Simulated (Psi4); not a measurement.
**PO: polarizability calculation**

The run: polarizability calculation of PO (Phosphorus monoxide), multiplicity 2. Method and program: BP86/aug-cc-pV5Z, UKS (Psi4 1.11).

The geometry comes from this level: PBE0-D4/def2-TZVP.

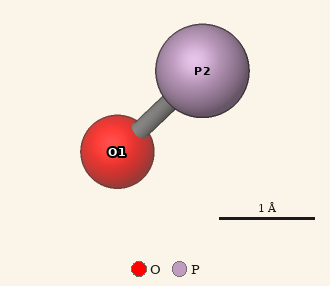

The structure (ball-and-stick view, seen at an oblique angle; atoms are numbered from 1 in the order of the input). Bond lengths as drawn: O–P 1.47 Å.

## The input (calc.dat)
```
memory 1600 mb

molecule m {
  0 2
  O      0.000000     0.000000    -0.009450
  P      0.000000     0.000000     1.464540
  symmetry c1
}

set {
  reference uks
  puream true
  scf_type df
  dft_radial_points 99
  dft_spherical_points 590
  maxiter 100
}

properties("bp86/aug-cc-pV5Z", properties=['dipole_polarizabilities'])
```

Machine: 1 thread of Intel Xeon @ 2.70GHz, 189 GiB of memory available, shared host.

Launch command:
```bash
psi4 -i calc.dat -o calc.out -n 1
```

## Output
```
Psi4 1.11 release

   => Loading Basis Set <=

    Name: AUG-CC-PV5Z
    Role: ORBITAL
    Keyword: BASIS

         ---------------------------------------------------------
                                   SCF
                              UKS Reference
                        1 Threads,   1525 MiB Core
         ---------------------------------------------------------

  ==> Geometry <==

    Molecular point group: c1
    Full point group: C_inf_v

    Geometry (in Angstrom), charge = 0, multiplicity = 2:

       Center              X                  Y                   Z               Mass
    ------------   -----------------  -----------------  -----------------  -----------------
         O            0.000000000000     0.000000000000    -0.972031122345    15.994914619570
         P            0.000000000000     0.000000000000     0.501958877655    30.973761998420

  Running in c1 symmetry.

  Rotational constants: A = ************  B =      0.73560  C =      0.73560 [cm^-1]
  Rotational constants: A = ************  B =  22052.63887  C =  22052.63887 [MHz]
  Nuclear repulsion =   43.081204947387704

  Charge       = 0
  Multiplicity = 2
  Electrons    = 23
  Nalpha       = 12
  Nbeta        = 11

  ==> Algorithm <==

  SCF Algorithm Type is DF.
  DIIS enabled.
  MOM disabled.
  Fractional occupation disabled.
  Guess Type is SAD.
  Energy threshold   = 1.00e-06
  Density threshold  = 1.00e-06
  Integral threshold = 1.00e-12

  ==> Primary Basis <==

  Basis Set: AUG-CC-PV5Z
    Blend: AUG-CC-PV5Z
    Number of shells: 56
    Number of basis functions: 258
    Number of Cartesian functions: 368
    Spherical Harmonics?: true
    Max angular momentum: 5

  ==> DFT Potential <==

   => LibXC <=

    Version 7.1.2

   => Composite Functional: BP86 <=

    BP86 GGA Exchange-Correlation Functional

    Deriv               =              1
    GGA                 =           TRUE
    Meta                =          FALSE

    Exchange Hybrid     =          FALSE
    MP2 Hybrid          =          FALSE

   => Exchange Functionals <=

    1.0000     XC_GGA_X_B88

   => Correlation Functionals <=

    1.0000     XC_GGA_C_P86

   => LibXC Density Thresholds  <==

    XC_GGA_C_P86:  1.00E-15
    XC_GGA_X_B88:  1.00E-15

   => Molecular Quadrature <=

    Radial Scheme          =       TREUTLER
    Pruning Scheme         =           NONE
    Nuclear Scheme         =       TREUTLER

    Blocking Scheme        =         OCTREE
    BS radius alpha        =              1
    Pruning alpha          =              1
    Radial Points          =             99
    Spherical Points       =            590
    Total Points           =         114800
    Total Blocks           =            964
    Max Points             =            256
    Max Functions          =            258
    Weights Tolerance      =       1.00E-15

   => Loading Basis Set <=

    Name: (AUG-CC-PV5Z AUX)
    Role: JKFIT
    Keyword: DF_BASIS_SCF

  ==> Integral Setup <==

  DFHelper Memory: AOs need 0.232 GiB; user supplied 0.371 GiB.
  SCF_SUBTYPE=INCORE selected. In-core MEM_DF algorithm will be used.
  Using in-core AOs.

  ==> MemDFJK: Density-Fitted J/K Matrices <==

    J tasked:                   Yes
    K tasked:                    No
    wK tasked:                   No
    Memory [MiB]:               379
    Algorithm:                 Core
    Schwarz Cutoff:           1E-12
    Mask sparsity (%):       0.0000
    Fitting Condition:        1E-10

   => Auxiliary Basis Set <=

  Basis Set: (AUG-CC-PV5Z AUX)
    Blend: AUG-CC-PV5Z-JKFIT
    Number of shells: 89
    Number of basis functions: 425
    Number of Cartesian functions: 639
    Spherical Harmonics?: true
    Max angular momentum: 6

  Cached 100.0% of DFT collocation blocks in 0.747 [GiB].

  Minimum eigenvalue in the overlap matrix is 2.6483849406E-05.
  Reciprocal condition number of the overlap matrix is 4.0924189406E-06.
    Using symmetric orthogonalization.

  ==> Pre-Iterations <==

  SCF Guess: Superposition of Atomic Densities via on-the-fly atomic UHF (no occupation information).

   -------------------------
    Irrep   Nso     Nmo
   -------------------------
     A        258     258
   -------------------------
    Total     258     258
   -------------------------

  ==> Iterations <==

                           Total Energy        Delta E     RMS |[F,P]|

   @DF-UKS iter SAD:  -416.29584586157421   -4.16296e+02   0.00000e+00
   @DF-UKS iter   1:  -416.36198450086886   -6.61386e-02   3.47379e-03 ADIIS/DIIS
   @DF-UKS iter   2:  -411.74801419727618    4.61397e+00   9.81582e-03 ADIIS/DIIS
   @DF-UKS iter   3:  -416.59566861590764   -4.84765e+00   1.19827e-03 ADIIS/DIIS
   @DF-UKS iter   4:  -416.63133710819244   -3.56685e-02   6.69685e-04 ADIIS/DIIS
   @DF-UKS iter   5:  -416.64203483593673   -1.06977e-02   1.57123e-04 ADIIS/DIIS
   @DF-UKS iter   6:  -416.64263529191294   -6.00456e-04   9.27988e-05 DIIS
   @DF-UKS iter   7:  -416.64286673720397   -2.31445e-04   1.48755e-05 DIIS
   @DF-UKS iter   8:  -416.64287289462948   -6.15743e-06   1.67847e-06 DIIS
   @DF-UKS iter   9:  -416.64287301370024   -1.19071e-07   3.18008e-07 DIIS
  Energy and wave function converged.

  ==> Post-Iterations <==

   Electrons on quadrature grid:
      Nalpha   =   12.0000000119 ; deviation = 1.189e-08
      Nbeta    =   11.0000000115 ; deviation = 1.152e-08
      Ntotal   =   23.0000000234 ; deviation = 2.340e-08

   @Spin Contamination Metric:   3.258599824E-03
   @S^2 Expected:                7.500000000E-01
   @S^2 Observed:                7.532585998E-01
   @S   Expected:                5.000000000E-01
   @S   Observed:                5.000000000E-01

    Orbital Energies [Eh]
    ---------------------

    Alpha Occupied:

       1A    -76.406568     2A    -18.810070     3A     -6.375516
       4A     -4.595868     5A     -4.590299     6A     -4.587732
       7A     -0.948886     8A     -0.509784     9A     -0.365546
      10A     -0.364526    11A     -0.354755    12A     -0.171751

    Alpha Virtual:

      13A     -0.164724    14A     -0.028814    15A     -0.001666
      16A      0.023034    17A      0.026251    18A      0.046935
      19A      0.072954    20A      0.076204    21A      0.086940
      22A      0.091219    23A      0.091582    24A      0.144562
      25A      0.149938    26A      0.151778    27A      0.174993
      28A      0.197472    29A      0.201576    30A      0.227646
      31A      0.266496    32A      0.269660    33A      0.275943
      34A      0.278496    35A      0.280125    36A      0.281340
      37A      0.303320    38A      0.312085    39A      0.315152
      40A      0.365432    41A      0.368722    42A      0.390925
      43A      0.429529    44A      0.431813    45A      0.454840
      46A      0.456265    47A      0.465103    48A      0.473001
      49A      0.561659    50A      0.562461    51A      0.685657
      52A      0.743601    53A      0.744422    54A      0.746529
      55A      0.749434    56A      0.750017    57A      0.757798
      58A      0.760700    59A      0.777313    60A      0.778162
      61A      0.821464    62A      0.824891    63A      0.835938
      64A      0.842857    65A      0.846257    66A      0.855528
      67A      0.862237    68A      0.908175    69A      0.912470
      70A      0.915858    71A      0.918780    72A      0.961315
      73A      1.052380    74A      1.052771    75A      1.062157
      76A      1.086156    77A      1.086820    78A      1.097554
      79A      1.097630    80A      1.139799    81A      1.228270
      82A      1.230236    83A      1.282248    84A      1.422413
      85A      1.473556    86A      1.473903    87A      1.490801
      88A      1.492100    89A      1.840316    90A      1.841166
      91A      1.844866    92A      1.862663    93A      1.863248
      94A      1.882994    95A      1.884374    96A      1.891124
      97A      1.891354    98A      1.909140    99A      1.909247
     100A      1.943822   101A      1.991606   102A      1.992198
     103A      2.020992   104A      2.021266   105A      2.049152
     106A      2.053063   107A      2.062428   108A      2.087895
     109A      2.091920   110A      2.102972   111A      2.103593
     112A      2.120208   113A      2.121904   114A      2.289117
     115A      2.347114   116A      2.349654   117A      2.358488
     118A      2.360318   119A      2.487351   120A      2.571438
     121A      2.571482   122A      2.592080   123A      2.594055
     124A      2.707235   125A      2.707315   126A      2.794938
     127A      2.795122   128A      2.893249   129A      2.894876
     130A      2.896605   131A      3.091659   132A      3.093572
     133A      3.133806   134A      3.134978   135A      3.141410
     136A      3.141495   137A      3.172054   138A      3.182444
     139A      3.183762   140A      3.292874   141A      3.498908
     142A      3.701384   143A      3.702391   144A      3.916497
     145A      3.917859   146A      3.948569   147A      4.159849
     148A      4.160356   149A      4.217237   150A      4.218903
     151A      4.368516   152A      4.370081   153A      4.415530
     154A      4.415662   155A      4.461259   156A      4.588262
     157A      4.719662   158A      4.722871   159A      4.762613
     160A      4.762923   161A      4.780189   162A      4.780369
     163A      4.797085   164A      4.797172   165A      4.850580
     166A      4.850763   167A      4.857722   168A      4.860418
     169A      4.892660   170A      4.926219   171A      4.926917
     172A      5.254345   173A      5.256499   174A      5.325859
     175A      5.340142   176A      5.342454   177A      5.464901
     178A      5.795370   179A      5.795370   180A      5.927425
     181A      5.927627   182A      5.960666   183A      5.960677
     184A      6.542849   185A      6.545598   186A      6.610413
     187A      6.610510   188A      6.673610   189A      6.673614
     190A      6.724221   191A      6.807471   192A      6.808330
     193A      6.956820   194A      6.956883   195A      7.063746
     196A      7.063811   197A      7.069175   198A      7.070274
     199A      7.162599   200A      7.227633   201A      7.228930
     202A      7.416112   203A      7.430321   204A      7.431457
     205A      8.091468   206A      8.092277   207A      8.133123
     208A      8.134889   209A      8.143928   210A      8.249645
     211A      8.250782   212A      8.542851   213A      8.660412
     214A      8.661567   215A      9.530995   216A      9.531802
     217A      9.974391   218A     11.594219   219A     15.179965
     220A     15.182023   221A     15.556725   222A     15.556728
     223A     15.620365   224A     15.620366   225A     15.867210
     226A     15.867246   227A     15.973877   228A     15.975776
     229A     16.099625   230A     16.103826   231A     16.104579
     232A     16.559905   233A     16.561337   234A     16.691658
     235A     18.061295   236A     18.327532   237A     18.327572
     238A     18.425208   239A     18.425333   240A     18.491768
     241A     18.491832   242A     18.598857   243A     18.599531
     244A     18.816119   245A     18.817307   246A     18.938203
     247A     18.939180   248A     19.353029   249A     19.358686
     250A     19.404630   251A     19.813148   252A     21.380556
     253A     21.381717   254A     22.123942   255A     22.132317
     256A     22.624244   257A     52.942176   258A     60.832652

    Beta Occupied:

       1A    -76.403851     2A    -18.804351     3A     -6.372775
       4A     -4.594297     5A     -4.586260     6A     -4.582073
       7A     -0.939396     8A     -0.489619     9A     -0.361239
      10A     -0.342533    11A     -0.338532

    Beta Virtual:

      12A     -0.154994    13A     -0.121565    14A     -0.022226
      15A      0.002904    16A      0.026723    17A      0.029210
      18A      0.048738    19A      0.089076    20A      0.089224
      21A      0.089920    22A      0.090810    23A      0.093041
      24A      0.152819    25A      0.153399    26A      0.159235
      27A      0.178082    28A      0.204411    29A      0.211823
      30A      0.231953    31A      0.279063    32A      0.279594
      33A      0.290658    34A      0.290972    35A      0.291396
      36A      0.291434    37A      0.305521    38A      0.316175
      39A      0.325886    40A      0.369890    41A      0.382575
      42A      0.397036    43A      0.431625    44A      0.434998
      45A      0.460466    46A      0.460593    47A      0.470837
      48A      0.477999    49A      0.562308    50A      0.570627
      51A      0.691418    52A      0.747078    53A      0.752037
      54A      0.752110    55A      0.767929    56A      0.768343
      57A      0.771601    58A      0.772516    59A      0.802660
      60A      0.802955    61A      0.840557    62A      0.844022
      63A      0.849135    64A      0.861946    65A      0.862873
      66A      0.867502    67A      0.880314    68A      0.916695
      69A      0.931851    70A      0.933397    71A      0.934041
      72A      0.967381    73A      1.059473    74A      1.059497
      75A      1.069700    76A      1.090000    77A      1.090244
      78A      1.097801    79A      1.105736    80A      1.145798
      81A      1.229046    82A      1.240284    83A      1.290502
      84A      1.428638    85A      1.474478    86A      1.486581
      87A      1.499416    88A      1.500113    89A      1.849495
      90A      1.858270    91A      1.860100    92A      1.884387
      93A      1.894098    94A      1.898668    95A      1.907752
      96A      1.907773    97A      1.908090    98A      1.940676
      99A      1.940694   100A      1.956217   101A      2.008120
     102A      2.008248   103A      2.051928   104A      2.056190
     105A      2.056377   106A      2.069868   107A      2.072575
     108A      2.111586   109A      2.116863   110A      2.119696
     111A      2.123986   112A      2.132829   113A      2.151964
     114A      2.297369   115A      2.364053   116A      2.365887
     117A      2.366509   118A      2.385843   119A      2.495732
     120A      2.578954   121A      2.578960   122A      2.609967
     123A      2.610170   124A      2.714676   125A      2.714678
     126A      2.795089   127A      2.806463   128A      2.893469
     129A      2.902583   130A      2.905916   131A      3.095641
     132A      3.118306   133A      3.134574   134A      3.148709
     135A      3.151721   136A      3.155044   137A      3.175554
     138A      3.195520   139A      3.198239   140A      3.304882
     141A      3.504566   142A      3.704663   143A      3.724319
     144A      3.930817   145A      3.930868   146A      3.961343
     147A      4.191600   148A      4.191613   149A      4.231530
     150A      4.231801   151A      4.369164   152A      4.387912
     153A      4.416265   154A      4.437697   155A      4.473878
     156A      4.592330   157A      4.724575   158A      4.749335
     159A      4.776609   160A      4.776617   161A      4.808198
     162A      4.808205   163A      4.842141   164A      4.842146
     165A      4.870654   166A      4.876352   167A      4.893563
     168A      4.895247   169A      4.909530   170A      4.957323
     171A      4.957367   172A      5.257903   173A      5.282651
     174A      5.337717   175A      5.357302   176A      5.358454
     177A      5.482645   178A      5.801770   179A      5.801770
     180A      5.930907   181A      5.953172   182A      5.966501
     183A      5.966501   184A      6.542822   185A      6.555849
     186A      6.619885   187A      6.619938   188A      6.685454
     189A      6.685455   190A      6.733980   191A      6.818701
     192A      6.818734   193A      6.969632   194A      6.969635
     195A      7.075535   196A      7.075540   197A      7.082802
     198A      7.082893   199A      7.167432   200A      7.229125
     201A      7.244708   202A      7.421189   203A      7.442465
     204A      7.443908   205A      8.105081   206A      8.105184
     207A      8.134251   208A      8.150727   209A      8.151434
     210A      8.267575   211A      8.267888   212A      8.548398
     213A      8.661795   214A      8.680376   215A      9.532162
     216A      9.548539   217A      9.978936   218A     11.609862
     219A     15.186352   220A     15.206241   221A     15.575400
     222A     15.575401   223A     15.634253   224A     15.634256
     225A     15.877756   226A     15.877794   227A     15.975061
     228A     15.989193   229A     16.099362   230A     16.112294
     231A     16.119299   232A     16.562375   233A     16.578310
     234A     16.698966   235A     18.068742   236A     18.353049
     237A     18.353102   238A     18.454368   239A     18.454377
     240A     18.510685   241A     18.510699   242A     18.613070
     243A     18.613081   244A     18.818916   245A     18.836438
     246A     18.958281   247A     18.958517   248A     19.360238
     249A     19.378150   250A     19.414410   251A     19.821553
     252A     21.407652   253A     21.407665   254A     22.134138
     255A     22.150664   256A     22.632493   257A     52.949960
     258A     60.840905

    Final Occupation by Irrep:
              A
    DOCC [    11 ]
    SOCC [     1 ]
    NA   [    12 ]
    NB   [    11 ]

  @DF-UKS Final Energy:  -416.64287301370024

   => Energetics <=

    Nuclear Repulsion Energy =             43.0812049473877039
    One-Electron Energy =                -660.8979658317689427
    Two-Electron Energy =                 233.0005117890512736
    DFT Exchange-Correlation Energy =     -31.8266239183703235
    Empirical Dispersion Energy =           0.0000000000000000
    VV10 Nonlocal Energy =                  0.0000000000000000
    Total Energy =                       -416.6428730137002390

  UHF NO Occupations:
  HONO-2 :   10  A 1.9996820
  HONO-1 :   11  A 1.9988338
  HONO-0 :   12  A 1.0000000
  LUNO+0 :   13  A 0.0011662
  LUNO+1 :   14  A 0.0003180
  LUNO+2 :   15  A 0.0000967
  LUNO+3 :   16  A 0.0000317

Computation Completed

Properties will be evaluated at   0.000000,   0.000000,   0.000000 [a0]

Properties computed using the BP86 density matrix

 Multipole Moments:

 ------------------------------------------------------------------------------------
     Multipole            Electronic (a.u.)      Nuclear  (a.u.)        Total (a.u.)
 ------------------------------------------------------------------------------------

 L = 1.  Multiply by 2.5417464519 to convert [e a0] to [Debye]
 Dipole X            :         -0.0000000            0.0000000           -0.0000000
 Dipole Y            :          0.0000000            0.0000000            0.0000000
 Dipole Z            :          1.1602559           -0.4665088            0.6937471
 Magnitude           :                                                    0.6937471

 ------------------------------------------------------------------------------------

         ---------------------------------------------------------
                       CPSCF Linear Response Solver
         ---------------------------------------------------------

   ==> Requested Responses <==

    Dipole polarizabilities

   ==> Coupled-Perturbed UKS Solver <==

    Maxiter             =         100
    Convergence         =   1.000E-06
    Number of equations =           6
   -----------------------------------------------------
     Iter   Residual RMS      Max RMS  Remain  Time [s]
   -----------------------------------------------------
    Guess      3.693e+00    4.944e+00       3        13
        1      1.264e+00    1.852e+00       3        27
        2      3.169e-01    4.801e-01       3        41
        3      6.544e-02    1.276e-01       3        53
        4      1.692e-02    2.975e-02       3        66
        5      3.706e-03    6.629e-03       3        81
        6      1.766e-03    3.754e-03       3        96
        7      5.375e-04    1.297e-03       3       110
        8      1.203e-04    3.100e-04       3       123
        9      2.117e-05    5.386e-05       3       137
       10      3.234e-06    8.136e-06       1       149
       11      9.482e-07    1.278e-06       1       155
       12      5.728e-07    1.516e-07       0       162
   -----------------------------------------------------

    Solver has converged.

   ==> Response Properties <==

    => Dipole polarizabilities <=

              X          Y          Z
    ----- ---------- ---------- ----------
      X     23.68944    0.05131   -0.00000
      Y      0.05131   30.53346    0.00000
      Z      0.00000    0.00000   32.40367

	total time  =        204 seconds =       3.40 minutes

    Psi4 run time: 0:03:23.97
```

## Results in brief

| quantity | value |
| --- | --- |
| outcome | converged |
| total energy | −416.642873 hartree |
| basis functions | 258 |
| ⟨S²⟩ | 0.753 |
| dipole moment | 1.76 D |
| wall time | 3.4 min |
| peak memory | 1.5 GiB |
